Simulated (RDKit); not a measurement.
## Run report: C$_{2}$H$_{4}$GeO$_{2}$, single-point calculation

The run: single-point calculation of C$_{2}$H$_{4}$GeO$_{2}$, SMILES O=[CH][GeH2][CH]=O. Method and program: UFF (RDKit 2026.09.1).

The geometry comes from this level: GFN2-xTB.

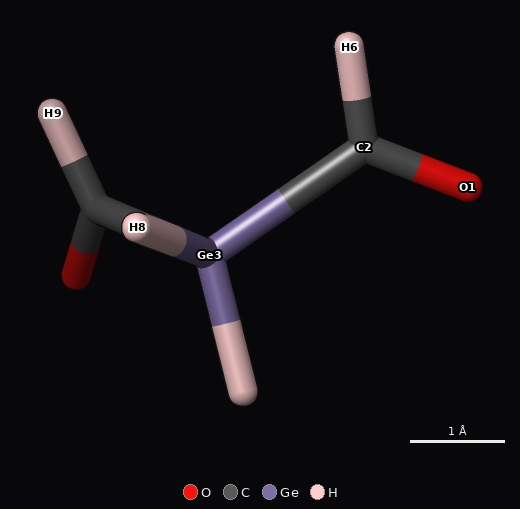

Fig. 1: The structure (stick view, seen at a tilt; atoms are numbered from 1 in the order of the input). Sticks mark near contacts. Bond lengths as drawn: C–Ge 2.01 Å, C–H 1.11 Å, C–O 1.19 Å and Ge–H 1.50 to 1.51 Å.

### Input file (run.py)
```python
# UFF energy with RDKit
import json
import numpy as np
from rdkit import Chem
from rdkit.Chem import AllChem
from rdkit.Chem import rdDetermineBonds

m = Chem.MolFromXYZFile("mol.xyz")
rdDetermineBonds.DetermineBonds(m, charge=0)
print("perceived SMILES:", Chem.MolToSmiles(Chem.RemoveHs(m)))
symbols = [a.GetSymbol() for a in m.GetAtoms()]
start = m.GetConformer().GetPositions().copy()

ff = AllChem.UFFGetMoleculeForceField(m)
e = ff.CalcEnergy()
g = np.array(ff.CalcGrad()).reshape(-1, 3)
print(f"UFF energy {e:.5f} kcal/mol, gradient norm {np.linalg.norm(g):.4f} kcal/mol/angstrom")
json.dump(dict(symbols=symbols, start=start.tolist(), energy=e, gradient=g.tolist()), open("results.json", "w"))
```

### File mol.xyz
```
9

O      2.051900     1.668370    -0.085940
C      1.303710     0.980010     0.541890
Ge     0.310000    -0.578790    -0.246450
C     -1.673820    -0.261170    -0.290750
O     -2.298210    -0.142870    -1.302310
H      1.119010     1.180450     1.617060
H      0.828670    -0.904960    -1.612960
H      0.536490    -1.745430     0.684640
H     -2.177740    -0.195610     0.694810
```

Command:
```bash
python run.py
```

### Output
```
perceived SMILES: O=[CH][GeH2][CH]=O
UFF energy 9.32093 kcal/mol, gradient norm 154.5218 kcal/mol/angstrom
```

### Summary

```json
{"quantity": "outcome", "value": "converged"}
{"quantity": "total energy", "value": "0.014854 hartree"}
{"quantity": "largest force", "value": "3.818 eV/Å"}
{"quantity": "hardware", "value": "1 thread of Arm Neoverse V1, 24 GiB of memory available, shared host"}
{"quantity": "peak memory", "value": "0.074 GiB"}
```

Cost: the RDKit run behind this (9 atoms in its input) needed 0.2 s of wall time on one thread of Arm Neoverse V1. The machine was shared with other jobs, which can slow a run.
